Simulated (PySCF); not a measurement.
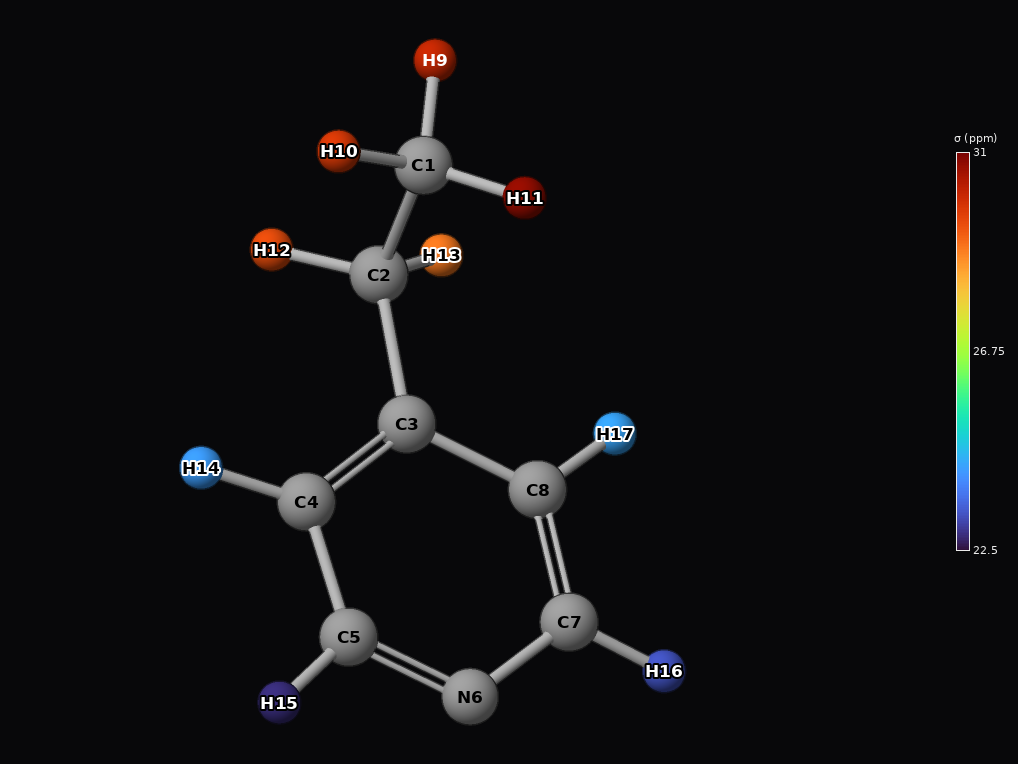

Atoms are coloured by their isotropic NMR shieldings (H only, the others grey). Geometry: a frame of a GFN2-xTB molecular-dynamics simulation, not a minimum. Level of theory: GIAO PBE0/pcSseg-1 NMR shielding, non-relativistic, gas phase (PySCF 2.14.0).

List the isotropic NMR shieldings of the H atoms.

```json
{"atom": "H9", "σ (ppm)": "30.07"}
{"atom": "H10", "σ (ppm)": "29.75"}
{"atom": "H11", "σ (ppm)": "30.69"}
{"atom": "H12", "σ (ppm)": "29.45"}
{"atom": "H13", "σ (ppm)": "28.93"}
{"atom": "H14", "σ (ppm)": "24.23"}
{"atom": "H15", "σ (ppm)": "22.84"}
{"atom": "H16", "σ (ppm)": "23.31"}
{"atom": "H17", "σ (ppm)": "24.34"}
```

Time and hardware: the PBE0/pcSseg-1 NMR shielding run behind this (17 atoms in its input) needed 22 s of wall time on one thread (processor not recorded).
